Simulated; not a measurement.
## Geometry relaxation of SnH$_{2}$Cl$_{2}$ (charge −1)

The run: geometry relaxation of SnH$_{2}$Cl$_{2}$, charge −1, multiplicity 2. Method and program: PBE0/def2-SVP, UKS, core potentials def2-SVP.

The geometry comes from this level: PBE0-D4/def2-TZVP. Figures and captions count atoms from 1; the log counts them from 0 in places.

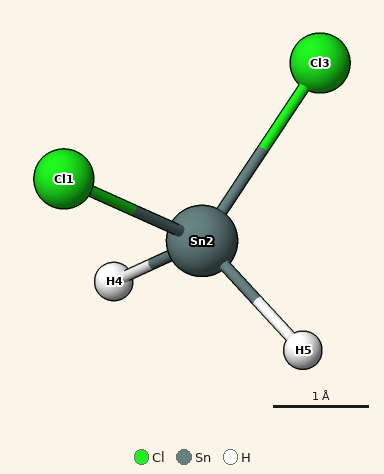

*The input geometry (ball-and-stick view, seen at a tilt; atoms are numbered from 1 in the order of the input). Sticks mark near contacts.*

Bond lengths as drawn: Cl–Sn 2.32 Å and H–Sn 1.70 Å.

Input file
```yaml
crystal:
  periodic: [false, false, false]
  atoms:
    - {symbol: Cl, position_ang: [-1.795300, -0.326200, 1.206500]}
    - {symbol: Sn, position_ang: [0.192400, -0.102900, 0.038600]}
    - {symbol: Cl, position_ang: [-0.250400, 1.295500, -1.753900]}
    - {symbol: H, position_ang: [0.602200, -1.626300, -0.582100]}
    - {symbol: H, position_ang: [1.301000, 0.686300, 1.049400]}
basis:
  gaussian:
    orbitals: def2-SVP
total_charge: -1
magnetization:
  spin_polarized: true
  initial_magnetization: 1
hamiltonian:
  xc: {name: PBE0}
relax: {}
```

Machine: 1 thread of Arm Neoverse V2, 24 GiB of memory available, shared host.

Run as:
```bash
dft run input.yaml --threads 1 --pin off --max-ram 3480MiB --events-out events.jsonl --progress --plain --runs-dir runs
```

Output
```
The last accepted step is kept in runs//last_step.txt (removed where the run ends without a failure and the disk answers)
Functional definition: PBE0
  name "PBE0"
  parameter a = 0.25
  parameter kappa = 0.804
  parameter beta = 0.06672455060314922
  exchange = (1 - a)*pbe_x(kappa = kappa, mu = beta*pi^2/3) + a*exact_x
  correlation = pbe_c(beta = beta)
816 factors; integrals over basis functions are off by at most 3.5e-4 eV
mean field evaluation 1: about -30893.3304 eV, gradient 1.0e1 eV
mean field evaluation 2: about -30893.6777 eV, gradient 9.7e0 eV
mean field evaluation 4: about -30894.2854 eV, gradient 4.8e-1 eV
mean field evaluation 8: about -30894.3007 eV, gradient 6.3e-2 eV
mean field evaluation 16: about -30894.3010 eV, gradient 6.2e-5 eV
mean field -30894.30098639 eV, -1135.3446203404 hartree, gradient 1.1e-5 eV, S^2 0.752465; 4 other end points of the search recorded, 0 dependent functions left out
the calculation of the forces begins
reference -30894.30101251 eV, -1135.3446213004 hartree; 30, 29 occupied and 42, 43 virtual orbitals, 816 factors
relax step   1: F+E_penalty+E_count = -30894.30098639 eV  Δ(F+E_penalty+E_count) = +0.000e0 eV  max|allowed force component| = 3.263e0 eV/Å  Δτ_max = 0.0000 Å  (64 SCF iters, accepted)
these checks for a lower state are left out or cut short: starts, cluster_reference, orbital_swaps, neighbouring_geometries, increment
816 factors; integrals over basis functions are off by at most 4.2e-4 eV
mean field evaluation 32: about -30895.3515 eV, gradient 1.7e1 eV
mean field -30895.54408116 eV, -1135.3903032307 hartree, gradient 2.1e-5 eV, S^2 0.753950; 0 other end points of the search recorded, 0 dependent functions left out
the calculation of the forces begins
reference -30895.54410660 eV, -1135.3903041657 hartree; 30, 29 occupied and 42, 43 virtual orbitals, 816 factors
relax step   2: F+E_penalty+E_count = -30895.54408116 eV  Δ(F+E_penalty+E_count) = -1.243e0 eV  max|allowed force component| = 1.115e0 eV/Å  Δτ_max = 0.1947 Å  (32 SCF iters, accepted)
these checks for a lower state are left out or cut short: starts, cluster_reference, orbital_swaps, neighbouring_geometries, increment
816 factors; integrals over basis functions are off by at most 4.2e-4 eV
mean field -30895.94994971 eV, -1135.4052186249 hartree, gradient 2.2e-5 eV, S^2 0.753844; 0 other end points of the search recorded, 0 dependent functions left out
the calculation of the forces begins
reference -30895.94997589 eV, -1135.4052195870 hartree; 30, 29 occupied and 42, 43 virtual orbitals, 816 factors
relax step   3: F+E_penalty+E_count = -30895.94994971 eV  Δ(F+E_penalty+E_count) = -4.059e-1 eV  max|allowed force component| = 3.675e-1 eV/Å  Δτ_max = 0.1948 Å  (29 SCF iters, accepted)
these checks for a lower state are left out or cut short: starts, cluster_reference, orbital_swaps, neighbouring_geometries, increment
816 factors; integrals over basis functions are off by at most 4.0e-4 eV
mean field -30896.12495736 eV, -1135.4116500373 hartree, gradient 1.1e-5 eV, S^2 0.753286; 0 other end points of the search recorded, 0 dependent functions left out
the calculation of the forces begins
reference -30896.12498334 eV, -1135.4116509920 hartree; 30, 29 occupied and 42, 43 virtual orbitals, 816 factors
relax step   4: F+E_penalty+E_count = -30896.12495736 eV  Δ(F+E_penalty+E_count) = -1.750e-1 eV  max|allowed force component| = 3.230e-1 eV/Å  Δτ_max = 0.1957 Å  (29 SCF iters, accepted)
these checks for a lower state are left out or cut short: starts, cluster_reference, orbital_swaps, neighbouring_geometries, increment
816 factors; integrals over basis functions are off by at most 3.9e-4 eV
mean field -30896.23375138 eV, -1135.4156481437 hartree, gradient 1.3e-5 eV, S^2 0.752938; 0 other end points of the search recorded, 0 dependent functions left out
the calculation of the forces begins
reference -30896.23377645 eV, -1135.4156490652 hartree; 30, 29 occupied and 42, 43 virtual orbitals, 816 factors
relax step   5: F+E_penalty+E_count = -30896.23375138 eV  Δ(F+E_penalty+E_count) = -1.088e-1 eV  max|allowed force component| = 3.940e-1 eV/Å  Δτ_max = 0.2000 Å  (29 SCF iters, accepted)
these checks for a lower state are left out or cut short: starts, cluster_reference, orbital_swaps, neighbouring_geometries, increment
816 factors; integrals over basis functions are off by at most 3.8e-4 eV
mean field evaluation 64: about -30896.2822 eV, gradient 8.6e-4 eV
mean field -30896.28220415 eV, -1135.4174287502 hartree, gradient 1.4e-5 eV, S^2 0.752646; 0 other end points of the search recorded, 0 dependent functions left out
the calculation of the forces begins
reference -30896.28222944 eV, -1135.4174296796 hartree; 30, 29 occupied and 42, 43 virtual orbitals, 816 factors
relax step   6: F+E_penalty+E_count = -30896.28220415 eV  Δ(F+E_penalty+E_count) = -4.845e-2 eV  max|allowed force component| = 2.223e-1 eV/Å  Δτ_max = 0.1305 Å  (28 SCF iters, accepted)
these checks for a lower state are left out or cut short: starts, cluster_reference, orbital_swaps, neighbouring_geometries, increment
816 factors; integrals over basis functions are off by at most 3.8e-4 eV
mean field -30896.29700459 eV, -1135.4179726565 hartree, gradient 1.5e-5 eV, S^2 0.752569; 0 other end points of the search recorded, 0 dependent functions left out
the calculation of the forces begins
reference -30896.29703007 eV, -1135.4179735927 hartree; 30, 29 occupied and 42, 43 virtual orbitals, 816 factors
relax step   7: F+E_penalty+E_count = -30896.29700459 eV  Δ(F+E_penalty+E_count) = -1.480e-2 eV  max|allowed force component| = 1.733e-1 eV/Å  Δτ_max = 0.0381 Å  (28 SCF iters, accepted)
these checks for a lower state are left out or cut short: starts, cluster_reference, orbital_swaps, neighbouring_geometries, increment
816 factors; integrals over basis functions are off by at most 4.0e-4 eV
mean field -30896.31454327 eV, -1135.4186171912 hartree, gradient 1.9e-5 eV, S^2 0.752427; 0 other end points of the search recorded, 0 dependent functions left out
the calculation of the forces begins
reference -30896.31456920 eV, -1135.4186181441 hartree; 30, 29 occupied and 42, 43 virtual orbitals, 816 factors
relax step   8: F+E_penalty+E_count = -30896.31454327 eV  Δ(F+E_penalty+E_count) = -1.754e-2 eV  max|allowed force component| = 1.192e-2 eV/Å  Δτ_max = 0.0885 Å  (28 SCF iters, accepted)
these checks for a lower state are left out or cut short: starts, cluster_reference, orbital_swaps, neighbouring_geometries, increment
816 factors; integrals over basis functions are off by at most 4.0e-4 eV
mean field -30896.31474510 eV, -1135.4186246081 hartree, gradient 2.1e-5 eV, S^2 0.752410; 0 other end points of the search recorded, 0 dependent functions left out
the calculation of the forces begins
reference -30896.31477103 eV, -1135.4186255611 hartree; 30, 29 occupied and 42, 43 virtual orbitals, 816 factors
relax step   9: F+E_penalty+E_count = -30896.31474510 eV  Δ(F+E_penalty+E_count) = -2.018e-4 eV  max|allowed force component| = 1.830e-2 eV/Å  Δτ_max = 0.0155 Å  (24 SCF iters, accepted)
these checks for a lower state are left out or cut short: starts, cluster_reference, orbital_swaps, neighbouring_geometries, increment
816 factors; integrals over basis functions are off by at most 4.0e-4 eV
mean field -30896.31476706 eV, -1135.4186254153 hartree, gradient 6.4e-5 eV, S^2 0.752411; 0 other end points of the search recorded, 0 dependent functions left out
the calculation of the forces begins
reference -30896.31479301 eV, -1135.4186263689 hartree; 30, 29 occupied and 42, 43 virtual orbitals, 816 factors
relax step  10: F+E_penalty+E_count = -30896.31476706 eV  Δ(F+E_penalty+E_count) = -2.197e-5 eV  max|allowed force component| = 3.138e-3 eV/Å  Δτ_max = 0.0022 Å  (20 SCF iters, accepted)
816 factors; integrals over basis functions are off by at most 4.0e-4 eV
mean field evaluation 96: about -30896.3083 eV, gradient 9.3e-1 eV
```

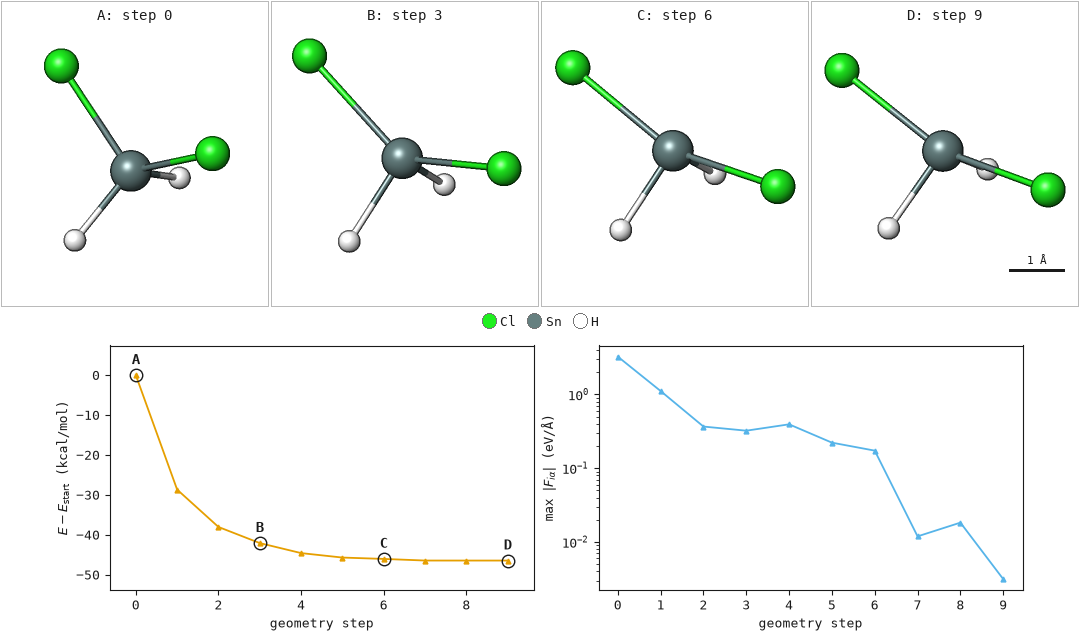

*Frames of the relaxation (ball-and-stick view, seen at a tilt) above the curves, on which the letters mark them (the first geometry is step 0 here and step 1 in the log).*

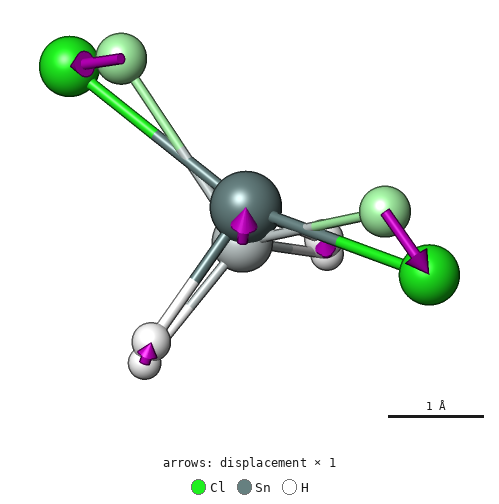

*Start (faint) and end (solid) with the displacements as pink arrows, at true length (ball-and-stick view, seen at a tilt). The two geometries are laid on each other by the best rigid fit.*

The largest moves after the best rigid fit, 0.82 Å, are those of Cl1 and Cl3. Largest moves by element: Cl 0.82 Å, Sn 0.45 Å, H 0.25 Å. Among the contacts that change: Cl1–Sn2 2.316 → 2.574 Å, Sn2–H4 1.695 → 1.753 Å. Among the angles that change: Cl1–Sn2–Cl3 106.5° → 158.9°, H4–Sn2–H5 118.6° → 103.8°, Cl1–Sn2–H4 107.8° → 96.5°. The energy falls by 46.4 kcal/mol in 9 geometry steps. Largest force component: 3.3 eV/Å at the start, 0.0031 eV/Å at the end. (Atoms are counted from 1 in the order of the input.)

```
mean field -30896.31476706 eV, -1135.4186254153 hartree, gradient 6.4e-5 eV, S^2 0.752411; 1 other end points of the search recorded, 0 dependent functions left out
the calculation of the forces begins
reference -30896.31479301 eV, -1135.4186263689 hartree; 30, 29 occupied and 42, 43 virtual orbitals, 816 factors
Total energy: -30896.31479301 eV, -1135.4186263689 hartree
Atom 0 at    -1.671315    -0.816413     1.848211 Å, force     0.000329     0.000046    -0.000203 eV/Å
Atom 1 at    -0.203950     0.088715    -0.063277 Å, force    -0.003138     0.001523    -0.000817 eV/Å
Atom 2 at     0.434832     1.394456    -2.187710 Å, force     0.000061    -0.000238     0.000314 eV/Å
Atom 3 at     0.414581    -1.464145    -0.591151 Å, force     0.001019    -0.001845    -0.000478 eV/Å
Atom 4 at     1.075752     0.723788     0.952426 Å, force     0.001729     0.000513     0.001185 eV/Å
Dipole moment:     0.062813    -0.030370     0.016146 e Å
```

Trajectory as extended XYZ (Å, eV, eV/Å), 10 frames, from step=1 to step=10
```
5
Properties=species:S:1:pos:R:3:forces:R:3 step=1 energy=-30894.30099
Cl   -1.7953   -0.3262    1.2065   -3.1456  -0.7471   2.4066
Sn    0.1924   -0.1029    0.0386    0.5701  -0.2773   0.1461
Cl   -0.2504    1.2955   -1.7539   -0.1867   2.3582  -3.2625
H     0.6022   -1.6263   -0.5821    1.0997  -1.5968  -0.3013
H     1.3010    0.6863    1.0494    1.6624   0.2630   1.0112
5
Properties=species:S:1:pos:R:3:forces:R:3 step=2 energy=-30895.54408
Cl   -1.9348   -0.3738    1.3337   -0.8747  -0.3993   0.9408
Sn    0.1533   -0.0840    0.0285   -0.3249   0.1567  -0.0836
Cl   -0.2398    1.4054   -1.9142    0.1980   0.7265  -1.1145
H     0.6775   -1.6957   -0.5808    0.4895  -0.2790   0.1025
H     1.3937    0.6745    1.0913    0.5120  -0.2049   0.1548
5
Properties=species:S:1:pos:R:3:forces:R:3 step=3 energy=-30895.94995
Cl   -2.0064   -0.4633    1.4912   -0.0571  -0.2272   0.3466
Sn    0.0374   -0.0280   -0.0012    0.1164  -0.0562   0.0298
Cl   -0.1495    1.4859   -2.0669    0.2753   0.1217  -0.2904
H     0.7463   -1.6525   -0.5213   -0.0807   0.3675   0.1593
H     1.4222    0.5843    1.0567   -0.2540  -0.2058  -0.2452
5
Properties=species:S:1:pos:R:3:forces:R:3 step=4 energy=-30896.12496
Cl   -1.9665   -0.5816    1.6419    0.2024  -0.1034   0.0598
Sn   -0.0587    0.0185   -0.0260    0.1619  -0.0783   0.0416
Cl    0.0196    1.5032   -2.1639    0.2095  -0.0957   0.0459
H     0.7099   -1.5587   -0.4889   -0.2508   0.2582   0.0107
H     1.3456    0.5451    0.9953   -0.3230   0.0191  -0.1580
5
Properties=species:S:1:pos:R:3:forces:R:3 step=5 energy=-30896.23375
Cl   -1.8546   -0.6984    1.7595    0.1601  -0.0134  -0.0495
Sn   -0.1573    0.0661   -0.0513    0.3940  -0.1905   0.1013
Cl    0.2133    1.4722   -2.2030    0.0766  -0.1009   0.1102
H     0.6114   -1.4920   -0.5037   -0.3027   0.1942  -0.0515
H     1.2370    0.5785    0.9570   -0.3280   0.1107  -0.1105
5
Properties=species:S:1:pos:R:3:forces:R:3 step=6 energy=-30896.28220
Cl   -1.7540   -0.7646    1.8102    0.0359  -0.0053  -0.0079
Sn   -0.2033    0.0884   -0.0631    0.1383  -0.0669   0.0356
Cl    0.3367    1.4301   -2.1961    0.0202  -0.0218   0.0222
H     0.5253   -1.4395   -0.5199   -0.1502  -0.1283  -0.1486
H     1.1452    0.6120    0.9274   -0.0442   0.2223   0.0987
5
Properties=species:S:1:pos:R:3:forces:R:3 step=7 energy=-30896.29701
Cl   -1.7255   -0.7815    1.8220    0.0088  -0.0069   0.0060
Sn   -0.2081    0.0907   -0.0644    0.1045  -0.0505   0.0269
Cl    0.3693    1.4175   -2.1922    0.0122  -0.0033  -0.0006
H     0.4922   -1.4423   -0.5386   -0.1059  -0.1126  -0.1169
H     1.1221    0.6420    0.9318   -0.0196   0.1733   0.0847
5
Properties=species:S:1:pos:R:3:forces:R:3 step=8 energy=-30896.31454
Cl   -1.6809   -0.8091    1.8419    0.0040  -0.0074   0.0088
Sn   -0.1989    0.0863   -0.0620   -0.0001   0.0001  -0.0001
Cl    0.4217    1.3981   -2.1873    0.0111   0.0000  -0.0048
H     0.4236   -1.4677   -0.5884   -0.0050   0.0119   0.0039
H     1.0844    0.7188    0.9542   -0.0100  -0.0046  -0.0078
5
Properties=species:S:1:pos:R:3:forces:R:3 step=9 energy=-30896.31474
Cl   -1.6696   -0.8172    1.8486   -0.0050  -0.0005   0.0028
Sn   -0.2059    0.0897   -0.0638    0.0183  -0.0088   0.0047
Cl    0.4365    1.3936   -2.1872   -0.0013   0.0034  -0.0043
H     0.4139   -1.4638   -0.5914   -0.0048   0.0069   0.0013
H     1.0751    0.7242    0.9523   -0.0072  -0.0011  -0.0044
5
Properties=species:S:1:pos:R:3:forces:R:3 step=10 energy=-30896.31477
Cl   -1.6713   -0.8164    1.8482    0.0003   0.0000  -0.0002
Sn   -0.2039    0.0887   -0.0633   -0.0031   0.0015  -0.0008
Cl    0.4348    1.3945   -2.1877    0.0001  -0.0002   0.0003
H     0.4146   -1.4641   -0.5912    0.0010  -0.0018  -0.0005
H     1.0758    0.7238    0.9524    0.0017   0.0005   0.0012
```

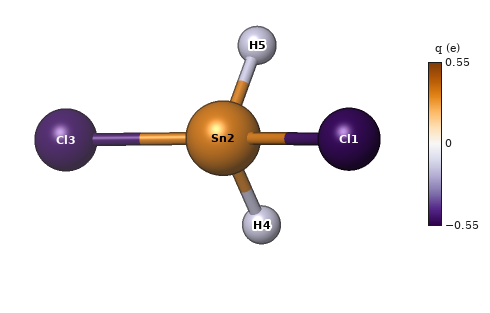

*Mulliken charges, as the colour of each atom (ball-and-stick view, seen at a tilt; atoms are numbered from 1 in the order of the input).*

By element: Cl −0.52, Sn +0.38 and H −0.17 e.

Results in brief

```json
{"quantity": "outcome", "value": "converged"}
{"quantity": "total energy", "value": "−1135.418626 hartree"}
{"quantity": "basis functions", "value": "72"}
{"quantity": "largest force", "value": "0.004 eV/Å"}
{"quantity": "⟨S²⟩", "value": "0.752"}
{"quantity": "SCF solution under orbital rotations", "value": "stable"}
{"quantity": "wall time", "value": "49 s"}
{"quantity": "peak memory", "value": "0.23 GiB"}
```
